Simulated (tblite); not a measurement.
**Saddle-point search, with input and output: C4H11Si (charge +1)**

System: C4H11Si, charge +1.
Method: GFN2-xTB saddle search (eigenvector following) and harmonic vibrations, gas phase (tblite 0.8.0).

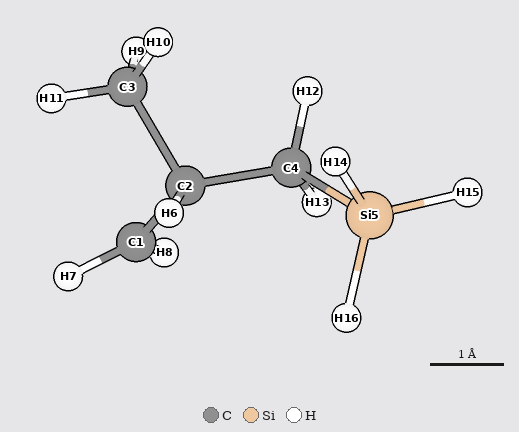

The structure as given in the input (ball-and-stick view, seen at a tilt; atoms are numbered from 1 in the order of the input). Bond lengths as drawn: C–C 1.42 to 1.59 Å, C–H 1.08 to 1.10 Å, C–Si 1.97 Å and H–Si 1.46 Å.

### Input
```
{"job": {"xc": "GFN2-xTB", "basis": "xTB", "kind": "saddle"}, "charge": 1, "multiplicity": 1}
C     -1.584276    -0.749529    -0.728669
C     -0.553299    -0.227711     0.090495
C     -1.309257     0.834977     0.998907
C      0.631091     0.407121    -0.588172
Si     2.323652    -0.484575    -0.109927
H     -0.263272    -0.982857     0.835202
H     -2.289732    -1.476401    -0.352143
H     -1.712127    -0.436312    -1.756182
H     -1.673481     1.648991     0.379994
H     -0.583778     1.210966     1.714890
H     -2.137901     0.378398     1.530554
H      0.754371     1.448674    -0.302502
H      0.527099     0.376246    -1.671089
H      2.431751    -0.330310     1.339966
H      3.309840     0.260590    -0.879635
H      2.129320    -1.878268    -0.501689
```

The first line tells a small driver script what to run in tblite; the rest is the geometry in Å.

Command:
```bash
OMP_NUM_THREADS=1 python <driver script> task.json out
```

### Log
```
step      E/eV     max force
  0    -418.42052   0.0505
  1    -418.42757   0.0493
  2    -418.43396   0.1049
  3    -418.43031   0.0185
  4    -418.43409   0.0259
  5    -418.43799   0.0360
  6    -418.44202   0.0215
  7    -418.44760   0.0438
  8    -418.44429   0.0164
  9    -418.44746   0.0214
 10    -418.45063   0.0234
 11    -418.45381   0.0181
 12    -418.45815   0.0290
 13    -418.46241   0.0341
 14    -418.46655   0.0307
 15    -418.47192   0.0402
 16    -418.47694   0.0261
 17    -418.48159   0.0602
 18    -418.47911   0.0130
 19    -418.48171   0.0203
 20    -418.48398   0.0255
 21    -418.48592   0.0146
 22    -418.48774   0.0392
 23    -418.48681   0.0075
 24    -418.48778   0.0182
 25    -418.48846   0.0236
 26    -418.48885   0.0144
 27    -418.48895   0.0153
 28    -418.48896   0.0014
lowest wavenumbers (cm-1): -200.1 95.5 138.6 167.9 231.2 283.9
```

### Trajectory as extended XYZ (Å, eV, eV/Å), 12 frames, from step=0 to step=28
```
16
Properties=species:S:1:pos:R:3:forces:R:3 step=0 energy=-418.42052
C    -1.5843   -0.7495   -0.7287    0.0010   0.0160   0.0060
C    -0.5533   -0.2277    0.0905    0.0040  -0.0020  -0.0060
C    -1.3093    0.8350    0.9989   -0.0210  -0.0030  -0.0040
C     0.6311    0.4071   -0.5882    0.0040  -0.0010  -0.0050
Si    2.3237   -0.4846   -0.1099    0.0000  -0.0080  -0.0080
H    -0.2633   -0.9829    0.8352    0.0090   0.0410   0.0280
H    -2.2897   -1.4764   -0.3521    0.0160  -0.0120  -0.0030
H    -1.7121   -0.4363   -1.7562    0.0120  -0.0070  -0.0050
H    -1.6735    1.6490    0.3800   -0.0150   0.0090   0.0110
H    -0.5838    1.2110    1.7149   -0.0060  -0.0210  -0.0110
H    -2.1379    0.3784    1.5306   -0.0140   0.0060   0.0130
H     0.7544    1.4487   -0.3025    0.0120  -0.0050   0.0010
H     0.5271    0.3762   -1.6711   -0.0040   0.0100  -0.0040
H     2.4318   -0.3303    1.3400   -0.0030  -0.0090  -0.0070
H     3.3098    0.2606   -0.8796    0.0020  -0.0050   0.0000
H     2.1293   -1.8783   -0.5017    0.0040  -0.0090  -0.0050
16
Properties=species:S:1:pos:R:3:forces:R:3 step=2 energy=-418.43396
C    -1.5253   -0.7969   -0.7072    0.0290   0.0240  -0.0290
C    -0.5430   -0.1883    0.1127   -0.0450  -0.0080  -0.0110
C    -1.3622    0.8650    0.9823    0.0130   0.0010  -0.0040
C     0.6429    0.4528   -0.5481    0.0160   0.0310  -0.0170
Si    2.3165   -0.5250   -0.1634   -0.0200  -0.0140   0.0070
H    -0.2473   -0.8950    0.9042   -0.0100   0.0170  -0.0140
H    -2.2386   -1.4982   -0.2980    0.0130   0.0120  -0.0120
H    -1.6079   -0.5780   -1.7663    0.0210  -0.0310   0.0980
H    -1.7308    1.6580    0.3389    0.0050  -0.0080   0.0020
H    -0.6738    1.2722    1.7177   -0.0220  -0.0030  -0.0190
H    -2.1950    0.3918    1.4935    0.0020   0.0010  -0.0060
H     0.8079    1.4684   -0.1937   -0.0030  -0.0490  -0.0070
H     0.5194    0.4967   -1.6298    0.0080   0.0090   0.0500
H     2.4633   -0.4492    1.2909   -0.0020  -0.0140  -0.0350
H     3.3161    0.2176   -0.9168    0.0000  -0.0030  -0.0020
H     2.0579   -1.8919   -0.6170   -0.0030   0.0330   0.0010
16
Properties=species:S:1:pos:R:3:forces:R:3 step=5 energy=-418.43799
C    -1.5096   -0.8082   -0.6981    0.0130   0.0040  -0.0060
C    -0.5396   -0.1821    0.1213   -0.0130  -0.0010  -0.0020
C    -1.3749    0.8719    0.9743    0.0010   0.0030  -0.0030
C     0.6464    0.4618   -0.5348    0.0060   0.0110  -0.0010
Si    2.3143   -0.5332   -0.1776   -0.0060  -0.0070   0.0000
H    -0.2449   -0.8771    0.9230   -0.0030   0.0090   0.0000
H    -2.2271   -1.5025   -0.2856    0.0060   0.0020   0.0000
H    -1.5803   -0.6081   -1.7596    0.0130  -0.0170   0.0290
H    -1.7415    1.6571    0.3206   -0.0010  -0.0030  -0.0030
H    -0.6979    1.2897    1.7133   -0.0120   0.0040  -0.0060
H    -2.2096    0.3968    1.4803   -0.0030   0.0020  -0.0040
H     0.8199    1.4683   -0.1627    0.0020  -0.0130   0.0050
H     0.5183    0.5258   -1.6138    0.0020   0.0090   0.0170
H     2.4731   -0.4813    1.2754    0.0010  -0.0120  -0.0150
H     3.3158    0.2106   -0.9272    0.0000  -0.0020  -0.0020
H     2.0375   -1.8895   -0.6488   -0.0050   0.0120  -0.0070
16
Properties=species:S:1:pos:R:3:forces:R:3 step=7 energy=-418.44760
C    -1.4700   -0.8392   -0.6761    0.0180   0.0080  -0.0070
C    -0.5322   -0.1640    0.1417   -0.0190  -0.0030   0.0000
C    -1.4056    0.8910    0.9559    0.0050   0.0040  -0.0050
C     0.6544    0.4860   -0.5027    0.0090   0.0150  -0.0040
Si    2.3084   -0.5544   -0.2130   -0.0110  -0.0110   0.0030
H    -0.2390   -0.8300    0.9693   -0.0050   0.0120  -0.0050
H    -2.1982   -1.5138   -0.2499    0.0070   0.0020  -0.0010
H    -1.5095   -0.6932   -1.7482    0.0130  -0.0150   0.0390
H    -1.7689    1.6564    0.2771    0.0020  -0.0070   0.0000
H    -0.7560    1.3360    1.7037   -0.0150   0.0010  -0.0120
H    -2.2447    0.4111    1.4500   -0.0020   0.0010  -0.0050
H     0.8499    1.4714   -0.0874    0.0000  -0.0210   0.0000
H     0.5150    0.5987   -1.5764    0.0040   0.0080   0.0260
H     2.4928   -0.5696    1.2382   -0.0010  -0.0130  -0.0250
H     3.3170    0.1961   -0.9457   -0.0010  -0.0030  -0.0020
H     1.9865   -1.8825   -0.7366   -0.0040   0.0210  -0.0040
16
Properties=species:S:1:pos:R:3:forces:R:3 step=10 energy=-418.45063
C    -1.4574   -0.8485   -0.6686    0.0100   0.0010  -0.0010
C    -0.5302   -0.1587    0.1483   -0.0070   0.0000   0.0010
C    -1.4141    0.8966    0.9500   -0.0010   0.0030  -0.0030
C     0.6568    0.4928   -0.4929    0.0040   0.0070   0.0020
Si    2.3055   -0.5600   -0.2237   -0.0040  -0.0060  -0.0020
H    -0.2380   -0.8158    0.9832   -0.0010   0.0080   0.0020
H    -2.1891   -1.5172   -0.2397    0.0050   0.0000   0.0020
H    -1.4864   -0.7185   -1.7424    0.0110  -0.0130   0.0160
H    -1.7761    1.6554    0.2635   -0.0020  -0.0030  -0.0040
H    -0.7727    1.3502    1.6994   -0.0100   0.0040  -0.0050
H    -2.2542    0.4155    1.4410   -0.0040   0.0020  -0.0040
H     0.8584    1.4715   -0.0660    0.0030  -0.0070   0.0070
H     0.5144    0.6192   -1.5642    0.0010   0.0090   0.0120
H     2.4961   -0.5976    1.2256    0.0010  -0.0120  -0.0130
H     3.3173    0.1926   -0.9496    0.0000  -0.0030  -0.0020
H     1.9695   -1.8774   -0.7639   -0.0060   0.0090  -0.0080
16
Properties=species:S:1:pos:R:3:forces:R:3 step=12 energy=-418.45815
C    -1.4246   -0.8724   -0.6494    0.0140   0.0040  -0.0020
C    -0.5244   -0.1450    0.1654   -0.0110  -0.0020   0.0000
C    -1.4363    0.9109    0.9347    0.0020   0.0030  -0.0040
C     0.6630    0.5109   -0.4677    0.0060   0.0090   0.0000
Si    2.2983   -0.5746   -0.2513   -0.0070  -0.0080   0.0000
H    -0.2345   -0.7792    1.0193   -0.0030   0.0090  -0.0010
H    -2.1648   -1.5270   -0.2137    0.0060   0.0000   0.0010
H    -1.4273   -0.7825   -1.7278    0.0120  -0.0110   0.0240
H    -1.7956    1.6526    0.2283    0.0000  -0.0050  -0.0020
H    -0.8162    1.3869    1.6881   -0.0120   0.0020  -0.0090
H    -2.2789    0.4263    1.4181   -0.0030   0.0010  -0.0040
H     0.8804    1.4723   -0.0103    0.0010  -0.0110   0.0030
H     0.5126    0.6729   -1.5330    0.0020   0.0080   0.0170
H     2.5054   -0.6693    1.1933   -0.0010  -0.0110  -0.0180
H     3.3182    0.1820   -0.9608    0.0000  -0.0030  -0.0020
H     1.9247   -1.8649   -0.8333   -0.0060   0.0150  -0.0050
16
Properties=species:S:1:pos:R:3:forces:R:3 step=15 energy=-418.47192
C    -1.3544   -0.9192   -0.6083    0.0230   0.0140  -0.0050
C    -0.5131   -0.1173    0.2000   -0.0230  -0.0040  -0.0020
C    -1.4773    0.9373    0.9039    0.0090   0.0040  -0.0050
C     0.6756    0.5469   -0.4176    0.0120   0.0140  -0.0050
Si    2.2782   -0.5999   -0.3059   -0.0160  -0.0110   0.0050
H    -0.2296   -0.7068    1.0892   -0.0070   0.0100  -0.0080
H    -2.1124   -1.5481   -0.1656    0.0050   0.0000  -0.0010
H    -1.3001   -0.9066   -1.6893    0.0110  -0.0070   0.0380
H    -1.8321    1.6423    0.1582    0.0050  -0.0100   0.0040
H    -0.8993    1.4597    1.6601   -0.0150  -0.0040  -0.0170
H    -2.3228    0.4457    1.3748    0.0000   0.0000  -0.0040
H     0.9220    1.4732    0.0948   -0.0020  -0.0220  -0.0060
H     0.5105    0.7758   -1.4686    0.0060   0.0030   0.0290
H     2.5110   -0.8139    1.1222   -0.0030  -0.0070  -0.0270
H     3.3203    0.1579   -0.9796    0.0000  -0.0030  -0.0050
H     1.8235   -1.8271   -0.9683   -0.0040   0.0260   0.0070
16
Properties=species:S:1:pos:R:3:forces:R:3 step=17 energy=-418.48159
C    -1.2843   -0.9553   -0.5757    0.0330   0.0230  -0.0110
C    -0.5024   -0.0927    0.2314   -0.0340  -0.0130  -0.0100
C    -1.5132    0.9541    0.8757    0.0130   0.0040  -0.0060
C     0.6894    0.5812   -0.3678    0.0190   0.0150  -0.0090
Si    2.2549   -0.6181   -0.3518   -0.0220  -0.0130   0.0010
H    -0.2294   -0.6468    1.1474   -0.0080   0.0070  -0.0120
H    -2.0592   -1.5677   -0.1388    0.0070   0.0000  -0.0050
H    -1.1730   -1.0003   -1.6518    0.0040   0.0020   0.0600
H    -1.8634    1.6257    0.0976    0.0070  -0.0110   0.0080
H    -0.9749    1.5171    1.6323   -0.0160  -0.0100  -0.0210
H    -2.3597    0.4534    1.3351    0.0020   0.0000  -0.0030
H     0.9592    1.4730    0.1921   -0.0050  -0.0280  -0.0140
H     0.5139    0.8704   -1.4022    0.0080  -0.0030   0.0370
H     2.5257   -0.9187    1.0537   -0.0060  -0.0020  -0.0300
H     3.3141    0.1134   -1.0271   -0.0040  -0.0060  -0.0040
H     1.7024   -1.7887   -1.0502    0.0030   0.0350   0.0200
16
Properties=species:S:1:pos:R:3:forces:R:3 step=20 energy=-418.48398
C    -1.2612   -0.9656   -0.5661    0.0150   0.0090  -0.0050
C    -0.4999   -0.0845    0.2395   -0.0130  -0.0050  -0.0060
C    -1.5220    0.9582    0.8681    0.0020   0.0010  -0.0030
C     0.6934    0.5916   -0.3544    0.0070   0.0040  -0.0020
Si    2.2453   -0.6215   -0.3642   -0.0060  -0.0060  -0.0020
H    -0.2302   -0.6296    1.1619   -0.0020   0.0030  -0.0020
H    -2.0415   -1.5738   -0.1331    0.0040   0.0000  -0.0030
H    -1.1307   -1.0275   -1.6381    0.0050   0.0000   0.0250
H    -1.8720    1.6194    0.0815    0.0010  -0.0030   0.0010
H    -0.9948    1.5332    1.6226   -0.0070  -0.0020  -0.0070
H    -2.3674    0.4543    1.3258    0.0000   0.0000  -0.0020
H     0.9690    1.4735    0.2168    0.0000  -0.0080  -0.0010
H     0.5157    0.8966   -1.3831    0.0020   0.0030   0.0130
H     2.5235   -0.9506    1.0324   -0.0010  -0.0010  -0.0130
H     3.3116    0.0987   -1.0400   -0.0050  -0.0070  -0.0040
H     1.6610   -1.7724   -1.0697   -0.0020   0.0140   0.0090
16
Properties=species:S:1:pos:R:3:forces:R:3 step=22 energy=-418.48774
C    -1.2051   -0.9832   -0.5597    0.0180   0.0100  -0.0080
C    -0.4964   -0.0643    0.2531   -0.0180  -0.0070  -0.0070
C    -1.5444    0.9624    0.8561    0.0020  -0.0030  -0.0020
C     0.7042    0.6191   -0.3189    0.0100   0.0030  -0.0080
Si    2.2238   -0.6293   -0.3875    0.0070  -0.0010  -0.0200
H    -0.2369   -0.5990    1.1858   -0.0010   0.0000  -0.0040
H    -2.0012   -1.5841   -0.1452    0.0070   0.0010  -0.0050
H    -1.0234   -1.0769   -1.6220   -0.0040   0.0060   0.0310
H    -1.8903    1.6108    0.0571    0.0000   0.0000   0.0010
H    -1.0450    1.5547    1.6162   -0.0050  -0.0050  -0.0060
H    -2.3905    0.4470    1.2998    0.0030   0.0010  -0.0020
H     0.9918    1.4755    0.2845   -0.0030  -0.0130  -0.0070
H     0.5261    0.9658   -1.3345    0.0030  -0.0020   0.0170
H     2.5568   -0.9739    0.9930   -0.0020   0.0000  -0.0150
H     3.2885    0.0330   -1.1244   -0.0300  -0.0210   0.0140
H     1.5419   -1.7576   -1.0533    0.0120   0.0280   0.0210
16
Properties=species:S:1:pos:R:3:forces:R:3 step=25 energy=-418.48846
C    -1.1897   -0.9864   -0.5639    0.0060   0.0030  -0.0040
C    -0.4984   -0.0571    0.2517   -0.0050  -0.0030  -0.0030
C    -1.5484    0.9624    0.8574   -0.0010  -0.0020  -0.0020
C     0.7063    0.6266   -0.3124    0.0030   0.0000  -0.0020
Si    2.2172   -0.6295   -0.3901    0.0090  -0.0010  -0.0100
H    -0.2411   -0.5948    1.1841    0.0000   0.0000  -0.0010
H    -1.9926   -1.5840   -0.1574    0.0040   0.0010  -0.0030
H    -0.9898   -1.0902   -1.6212   -0.0010   0.0030   0.0130
H    -1.8935    1.6132    0.0598   -0.0010   0.0010   0.0000
H    -1.0550    1.5537    1.6217   -0.0020  -0.0010  -0.0010
H    -2.3949    0.4426    1.2951    0.0010   0.0010  -0.0010
H     0.9948    1.4774    0.2979   -0.0010  -0.0030  -0.0010
H     0.5308    0.9821   -1.3249    0.0000   0.0010   0.0040
H     2.5707   -0.9672    0.9866    0.0000   0.0010  -0.0090
H     3.2758    0.0082   -1.1551   -0.0180  -0.0130   0.0080
H     1.5078   -1.7571   -1.0291    0.0050   0.0130   0.0100
16
Properties=species:S:1:pos:R:3:forces:R:3 step=28 energy=-418.48896
C    -1.1703   -0.9884   -0.5739   -0.0010   0.0000   0.0000
C    -0.5029   -0.0470    0.2478    0.0000   0.0000   0.0000
C    -1.5549    0.9613    0.8606    0.0000   0.0000   0.0000
C     0.7095    0.6362   -0.3018    0.0000   0.0000   0.0000
Si    2.2102   -0.6299   -0.3918    0.0010   0.0000   0.0010
H    -0.2500   -0.5927    1.1780    0.0000   0.0000   0.0000
H    -1.9856   -1.5790   -0.1824    0.0000   0.0000   0.0000
H    -0.9417   -1.1065   -1.6234    0.0000   0.0000   0.0010
H    -1.8961    1.6205    0.0681    0.0000   0.0000   0.0000
H    -1.0700    1.5462    1.6351    0.0000   0.0000   0.0000
H    -2.4040    0.4352    1.2857    0.0000   0.0000   0.0000
H     0.9982    1.4789    0.3195    0.0000   0.0000   0.0000
H     0.5397    1.0049   -1.3105    0.0000   0.0000   0.0000
H     2.6055   -0.9409    0.9790    0.0000   0.0000  -0.0010
H     3.2503   -0.0354   -1.2123    0.0000   0.0000   0.0000
H     1.4621   -1.7634   -0.9777    0.0000   0.0000   0.0000
```

### Key numbers

| quantity | value |
| --- | --- |
| outcome | converged |
| total energy | −418.4890 eV |
| point group | C1 |
| hardware | 1 CPU thread, shared host |
| wall time | 5.1 s |
| peak memory | 0.2 GiB |

Hardware used: one thread of Arm Neoverse V2. The machine was shared with other jobs.
